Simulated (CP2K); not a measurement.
# CH4FNOSn (SMILES [F][SnH]1[NH]C[O]1): a chain of runs

We compute a geometry optimisation (GFN1-xTB), then vibrational wavenumbers of CH4FNOSn. 

The results are computed with CP2K 2026.2.

2 further runs of the same task are left out: 2 that didn't finish.

### Step 1. Starting point

CH4FNOSn has 9 atoms, charge 0, and is taken as a singlet. As SMILES, `[F][SnH]1[NH]C[O]1`. Geometry: a GFN2-xTB relaxation, a rough one for these elements and not checked as a minimum. The run starts from this shape.

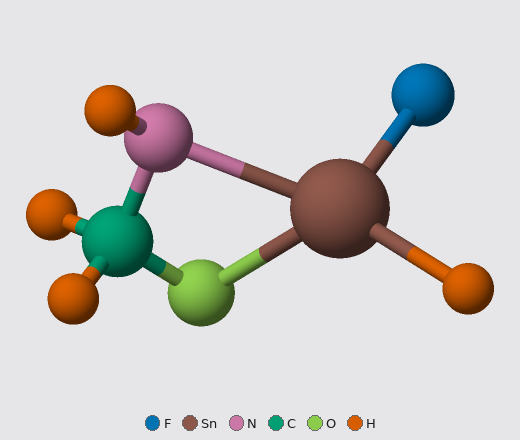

Viewed from a chosen angle; fluorine blue, tin brown, nitrogen pink, carbon teal, oxygen green, hydrogen orange.

### Step 2. A structure relaxation at GFN1-xTB (run 1)

molecule.xyz reads:

```xyz
9

F     -1.802650     2.289070    -0.344870
Sn    -0.074660     1.278630    -0.707090
N      0.102470    -0.087610     1.101530
C      0.067900    -1.214500     0.244240
O     -0.567470    -0.903560    -0.898950
H      0.967880     2.455730    -2.064980
H      0.831860    -0.155290     1.809200
H      1.045980    -1.711710     0.093000
H     -0.571310    -1.950760     0.767920
```

calc.inp reads:

```
&global
 project_name calc
 run_type GEO_OPT
 print_level LOW
&end global
&force_eval
 method QUICKSTEP
 &dft
  &qs
   method XTB
   eps_default 1.0E-10
   &xtb
    gfn_type 1
    check_atomic_charges F
   &end xtb
  &end qs
  &poisson
   periodic NONE
   poisson_solver ANALYTIC
  &end poisson
  &scf
   scf_guess ATOMIC
   eps_scf 1.0E-07
   max_scf 150
   added_mos 4
   &diagonalization
    algorithm STANDARD
   &end diagonalization
   &mixing
    method BROYDEN_MIXING
    alpha 0.4
    nbuffer 8
   &end mixing
   &smear ON
    method FERMI_DIRAC
    electronic_temperature [K] 300
   &end smear
  &end scf
  &print
   &moments
    periodic F
    reference COM
    max_moment 1
   &end moments
   &mulliken OFF
   &end mulliken
   &hirshfeld OFF
   &end hirshfeld
  &end print
 &end dft
 &subsys
  &cell
   abc 18.8 20.4 19.9
   periodic NONE
  &end cell
  &topology
   coord_file_name molecule.xyz
   coord_file_format XYZ
   &center_coordinates
   &end center_coordinates
  &end topology
 &end subsys
&end force_eval
&motion
 &geo_opt
  optimizer BFGS
  max_iter 100
  max_force 1.0E-04
  rms_force 6.7E-05
 &end geo_opt
 &print
  &trajectory
   &each
    geo_opt 1
   &end each
  &end trajectory
  &forces ON
   &each
    geo_opt 1
   &end each
  &end forces
  &restart OFF
  &end restart
  &restart_history OFF
  &end restart_history
 &end print
&end motion
```

The run is started by

```sh
$ OMP_NUM_THREADS=1 cp2k.psmp -i calc.inp > calc.out 2>&1
```

The log of the run:

```text
CP2K| version string:                                       CP2K version 2026.2
 CP2K| Input file name                                                  calc.inp

 GLOBAL| Basis set file name                                           BASIS_SET
 GLOBAL| Potential file name                                           POTENTIAL
 GLOBAL| Coordinate file name                                       molecule.xyz
 GLOBAL| Method name                                                        CP2K
 GLOBAL| Project name                                                       calc
 GLOBAL| Run type                                                        GEO_OPT
 GLOBAL| FFT library                                                       FFTW3
 GLOBAL| Diagonalization library                                       ScaLAPACK
 GLOBAL| Global print level                                                  LOW
 GLOBAL| Total number of message passing processes                             1
 GLOBAL| Number of threads for this process                                    1
 GLOBAL| CPU model name                          AMD EPYC 7R43 64-Core Processor

 GENERATE|  Preliminary Number of Bonds generated:                             0
 GENERATE|  Achieved consistency in connectivity generation.

 TOTAL NUMBERS AND MAXIMUM NUMBERS

  Total number of            - Atomic kinds:                                   6
                             - Atoms:                                          9
                             - Shell sets:                                    19
                             - Shells:                                        19
                             - Primitive Cartesian functions:                130
                             - Cartesian basis functions:                     34
                             - Spherical basis functions:                     33

  Maximum angular momentum of the orbital basis functions:                     2

 SCF PARAMETERS         Density guess:                                    ATOMIC
                        --------------------------------------------------------
                        max_scf:                                             150
                        max_scf_history:                                       0
                        max_diis:                                              4
                        --------------------------------------------------------
                        eps_scf:                                        1.00E-07
                        eps_scf_history:                                0.00E+00
                        eps_diis:                                       1.00E-01
                        eps_eigval:                                     1.00E-05
                        --------------------------------------------------------
                        level_shift [a.u.]:                             0.000000
                        added MOs                                         4    0
                        --------------------------------------------------------
                        Mixing method:                            BROYDEN_MIXING
                                                charge density mixing in g-space
                        --------------------------------------------------------
                        Smear method:                                FERMI_DIRAC
                        Electronic temperature [K]:                        300.0
                        Electronic temperature [a.u.]:                  9.50E-04
                        Accuracy threshold:                             1.00E-10
                        --------------------------------------------------------
                        No outer SCF

 BFGS| Use rational function optimization for step estimation:                NO
 BFGS| Use model Hessian for initial guess:                                  YES
 BFGS| Restart Hessian:                                                       NO
 BFGS| Trust radius:                                                       0.472

 *******************************************************************************
 ***                     STARTING GEOMETRY OPTIMIZATION                      ***
 ***                                   BFGS                                  ***
 *******************************************************************************

 Extrapolation method: initial_guess

 Number of electrons:                                                         30
 Number of occupied orbitals:                                                 16
 Number of molecular orbitals:                                                19

 Number of orbital functions:                                                 33
 Number of independent orbital functions:                                     33

 SCF WAVEFUNCTION OPTIMIZATION

  Step     Update method      Time    Convergence         Total energy    Change
  ------------------------------------------------------------------------------
     1 NoMix/Diag. 0.40E+00    0.0     1.96366928       -19.3630554776 -1.94E+01
     2 Mixing/Diag.0.40E+00    0.0     1.31867049       -17.3645198431  2.00E+00
[... 32 lines left out ...]
  Total energy (extrapolated to T->0):                        -19.75147858908712
[... 91 lines left out ...]
  Dispersion energy:                                           -0.00253090037752
[... 32 lines left out ...]
 OPT| Convergence limit for RMS step size                           0.0015000000
[... 115 lines left out ...]
  Electronic entropic energy:                                  -0.00000000000000
[... 31 lines left out ...]
 OPT| RMS step size is converged                                              NO
[... 83 lines left out ...]
  Fermi energy:                                                -0.36274719891570
[... 33 lines left out ...]
 OPT| Convergence limit for maximum gradient                        0.0001000000
[... 74 lines left out ...]
  Total energy:                                               -19.77505197668391
[... 32 lines left out ...]
 OPT| Maximum gradient is converged                                           NO
[... 73 lines left out ...]
  Total energy (extrapolated to T->0):                        -19.77588571500774
[... 34 lines left out ...]
 OPT| Convergence limit for RMS gradient                            0.0000670000
[... 66 lines left out ...]
 TB_DIPOLE| Dipole type                                             non-periodic
[... 33 lines left out ...]
 OPT| RMS gradient is converged                                               NO
[... 70 lines left out ...]
 TB_DIPOLE| Ref. Point [Bohr]      18.04635141      20.42421063      18.34358090
[... 51 lines left out ...]
  Step     Update method      Time    Convergence         Total energy    Change
[... 99 lines left out ...]
 TB_DIPOLE| Moment [a.u.]           1.64661898       0.16467940       0.36592572
[... 79 lines left out ...]
  *** SCF run converged in    26 steps ***
[... 16 lines left out ...]
 TB_DIPOLE| Moment [Debye]          4.11081614       0.45949843       0.91601929
[... 99 lines left out ...]
  Core Hamiltonian energy:                                    -19.94124768147990
[... 15 lines left out ...]
 TB_DIPOLE| Derivative [a.u.]       0.00000000       0.00000000       0.00000000
[... 33 lines left out ...]
 TB_DIPOLE| Moment [a.u.]           1.55750161       0.25485901       0.30887516
[... 88 lines left out ...]
  *** SCF run converged in    35 steps ***
[... 16 lines left out ...]
 TB_DIPOLE| Moment [Debye]          3.95653869       0.65835724       0.78595243
[... 99 lines left out ...]
  Core Hamiltonian energy:                                    -19.94196748087711
[... 15 lines left out ...]
 TB_DIPOLE| Derivative [a.u.]       0.00000000       0.00000000       0.00000000
[... 86 lines left out ...]
  Repulsive potential energy:                                   0.07737679570697
[... 21 lines left out ...]
 OPT| Total energy [hartree]                                      -19.7778670980
[... 82 lines left out ...]
  Electronic energy:                                            0.09277117037618
[... 30 lines left out ...]
 OPT| Convergence limit for maximum step size                       0.0030000000
[... 70 lines left out ...]
  DFTB3 3rd order energy:                                      -0.00336304720429
[... 30 lines left out ...]
 OPT| Maximum step size is converged                                          NO
[... 67 lines left out ...]
  Dispersion energy:                                           -0.00258830837502
[... 32 lines left out ...]
 OPT| Convergence limit for RMS step size                           0.0015000000
[... 72 lines left out ...]
  Electronic entropic energy:                                  -0.00000000000000
[... 31 lines left out ...]
 OPT| RMS step size is converged                                              NO
[... 69 lines left out ...]
  Fermi energy:                                                -0.36925857761975
[... 33 lines left out ...]
 OPT| Convergence limit for maximum gradient                        0.0001000000
[... 63 lines left out ...]
  Total energy:                                               -19.77787432879290
[... 32 lines left out ...]
 OPT| Maximum gradient is converged                                           NO
[... 63 lines left out ...]
  Total energy (extrapolated to T->0):                        -19.77787484153026
[... 34 lines left out ...]
 OPT| Convergence limit for RMS gradient                            0.0000670000
[... 67 lines left out ...]
 TB_DIPOLE| Dipole type                                             non-periodic
[... 33 lines left out ...]
 OPT| RMS gradient is converged                                              YES
[... 3 lines left out ...]
 *******************************************************************************
 ***                    GEOMETRY OPTIMIZATION COMPLETED                      ***
 *******************************************************************************

 write_final_structure: Optimization converged, writing XYZ file gladly:
  calc-FINAL-1_29.xyz

 write_final_structure: Optimization converged, writing CIF file gladly:
  calc-FINAL-1_29.cif

 write_final_structure: Done!

                    Reevaluating energy at the minimum

 Extrapolation method: ASPC

 Number of electrons:                                                         30
 Number of occupied orbitals:                                                 15
 Number of molecular orbitals:                                                19

 Number of orbital functions:                                                 33
 Number of independent orbital functions:                                     33

 SCF WAVEFUNCTION OPTIMIZATION

  Step     Update method      Time    Convergence         Total energy    Change
  ------------------------------------------------------------------------------
     1 NoMix/Diag. 0.40E+00    0.0     0.00025426       -19.7778752902 -1.98E+01
     2 Mixing/Diag.0.40E+00    0.0     0.54025323       -19.7711545831  6.72E-03
     3 Broy./Diag. 0.40E+00    0.0     0.52153405       -19.8413787531 -7.02E-02
     4 Broy./Diag. 0.40E+00    0.0     0.00950734       -19.7906037386  5.08E-02
     5 Broy./Diag. 0.40E+00    0.0     0.00404868       -19.7831998331  7.40E-03
     6 Broy./Diag. 0.40E+00    0.0     0.01018285       -19.7826054665  5.94E-04
     7 Broy./Diag. 0.40E+00    0.0     0.00687507       -19.7811670921  1.44E-03
     8 Broy./Diag. 0.40E+00    0.0     0.00194597       -19.7785015188  2.67E-03
     9 Broy./Diag. 0.40E+00    0.0     0.00192263       -19.7778841116  6.17E-04
    10 Broy./Diag. 0.40E+00    0.0     0.00021536       -19.7780213254 -1.37E-04
    11 Broy./Diag. 0.40E+00    0.0     0.00064366       -19.7779619151  5.94E-05
    12 Broy./Diag. 0.40E+00    0.0     0.00003012       -19.7779266361  3.53E-05
    13 Broy./Diag. 0.40E+00    0.0     0.00020324       -19.7779047274  2.19E-05
    14 Broy./Diag. 0.40E+00    0.0     0.00002324       -19.7778747492  3.00E-05
    15 Broy./Diag. 0.40E+00    0.0     0.00006323       -19.7778766439 -1.89E-06
    16 Broy./Diag. 0.40E+00    0.0     0.00003212       -19.7778866148 -9.97E-06
    17 Broy./Diag. 0.40E+00    0.0     0.00001237       -19.7778790070  7.61E-06
    18 Broy./Diag. 0.40E+00    0.0     0.00001007       -19.7778768355  2.17E-06
    19 Broy./Diag. 0.40E+00    0.0     0.00000595       -19.7778741038  2.73E-06
    20 Broy./Diag. 0.40E+00    0.0     0.00000891       -19.7778741205 -1.67E-08
    21 Broy./Diag. 0.40E+00    0.0     0.00000050       -19.7778768135 -2.69E-06
    22 Broy./Diag. 0.40E+00    0.0     0.00000349       -19.7778761103  7.03E-07
    23 Broy./Diag. 0.40E+00    0.0     0.00000171       -19.7778750525  1.06E-06
    24 Broy./Diag. 0.40E+00    0.0     0.00000091       -19.7778752976 -2.45E-07
    25 Broy./Diag. 0.40E+00    0.0     0.00000065       -19.7778753738 -7.62E-08
    26 Broy./Diag. 0.40E+00    0.0     0.00000019       -19.7778752865  8.74E-08
    27 Broy./Diag. 0.40E+00    0.0     0.00000033       -19.7778753139 -2.74E-08
    28 Broy./Diag. 0.40E+00    0.0     0.00000003       -19.7778754383 -1.24E-07

  *** SCF run converged in    28 steps ***

  Core Hamiltonian energy:                                    -19.94197532670245
  Repulsive potential energy:                                   0.07737258361231
  Electronic energy:                                            0.09267482867469
  DFTB3 3rd order energy:                                      -0.00335881288101
  Dispersion energy:                                           -0.00258871095534
  Correction for halogen bonding:                               0.00000000000000
  Electronic entropic energy:                                  -0.00000000000000
  Fermi energy:                                                -0.36885516251659

  Total energy:                                               -19.77787543825180
  Total energy (extrapolated to T->0):                        -19.77787543825180

 TB_DIPOLE| Dipole type                                             non-periodic
 TB_DIPOLE| Ref. Point [Bohr]      18.07516140      20.40098048      18.34721684
 TB_DIPOLE| Moment [a.u.]           1.55870642       0.27755945       0.31656640
 TB_DIPOLE| Moment [Debye]          3.96183616       0.70548569       0.80463145
 TB_DIPOLE| Derivative [a.u.]       0.00000000       0.00000000       0.00000000

 ENERGY| Total FORCE_EVAL ( QS ) energy [hartree]            -19.777875438251801

 MEMORY| Estimated peak process memory [MiB]                                 202

 -------------------------------------------------------------------------------
 -                                                                             -
 -                                T I M I N G                                  -
 -                                                                             -
 -------------------------------------------------------------------------------
 SUBROUTINE                       CALLS  ASD         SELF TIME        TOTAL TIME
                                MAXIMUM       AVERAGE  MAXIMUM  AVERAGE  MAXIMUM
 CP2K                                 1  1.0    0.006    0.006    2.157    2.157
 cp_geo_opt                           1  2.0    0.000    0.000    2.069    2.069
 geoopt_bfgs                          1  3.0    0.005    0.005    2.069    2.069
 cp_eval_at                          31  4.0    0.003    0.003    2.044    2.044
 qs_forces                           30  5.0    0.002    0.002    1.997    1.997
 qs_energies                         31  6.0    0.001    0.001    1.988    1.988
 scf_env_do_scf                      31  7.0    0.001    0.001    1.794    1.794
 scf_env_do_scf_inner_loop         1321  8.0    0.039    0.039    1.793    1.793
 qs_scf_new_mos                    1321  9.0    0.008    0.008    1.481    1.481
 cp_dbcsr_plus_fm_fm_t             1382 10.9    0.011    0.011    0.889    0.889
 calculate_dm_sparse               1352 10.0    0.005    0.005    0.878    0.878
 dbcsr_multiply_generic            1522 12.0    0.035    0.035    0.714    0.714
 make_m2s                          3044 13.0    0.021    0.021    0.403    0.403
 eigensolver                       1322 10.0    0.063    0.063    0.371    0.371
 cp_fm_syevd                       1382 10.9    0.004    0.004    0.264    0.264
 -------------------------------------------------------------------------------

 -------------------------------------------------------------------------------
```

It took 3.3 s on 1 thread of AMD EPYC 7R43 (Zen 3), shared host; peak memory 0.19 GiB.

The path in brief:

```tsv
step	energy from the first frame kept (eV)	largest force (eV/Å)
1	0.0000	0.8912
3	-0.3150	0.8653
5	-0.3794	0.2926
7	-0.4109	0.4700
9	-0.4223	0.0933
11	-0.4256	0.1429
13	-0.4298	0.1328
15	-0.4315	0.0845
17	-0.4326	0.0935
19	-0.4332	0.0562
21	-0.4334	0.0201
23	-0.4334	0.0175
25	-0.4335	0.0155
27	-0.4335	0.0212
29	-0.4336	0.0068
30	-0.4336	0.0068
```

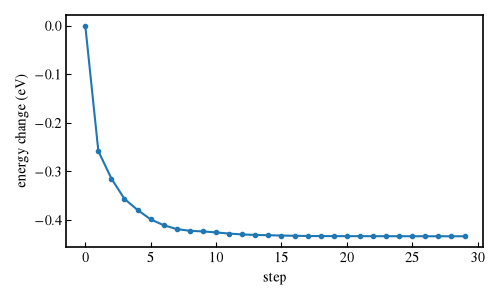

Energy along the run.

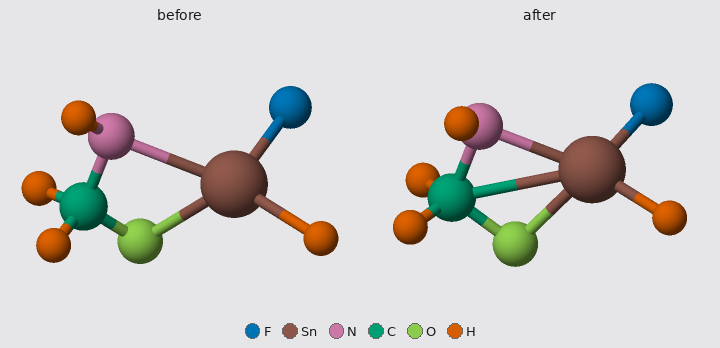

Before and after, at one scale.

After the run. Bond lengths: F1–Sn2 1.920 Å, Sn2–N3 2.080 Å, N3–C4 1.471 Å, Sn2–O5 2.019 Å, C4–O5 1.384 Å, Sn2–H6 1.722 Å, N3–H7 1.011 Å, C4–H8 1.101 Å, C4–H9 1.099 Å. Some angles: F1–Sn2–N3 108.5°, F1–Sn2–O5 118.1°, N3–Sn2–O5 68.7°, Sn2–N3–C4 89.1°, N3–C4–O5 108.2°, Sn2–O5–C4 94.1°, F1–Sn2–H6 96.7°, N3–Sn2–H6 151.3°, O5–Sn2–H6 111.4°, Sn2–N3–H7 110.5°.

[end of part 1 of 2]
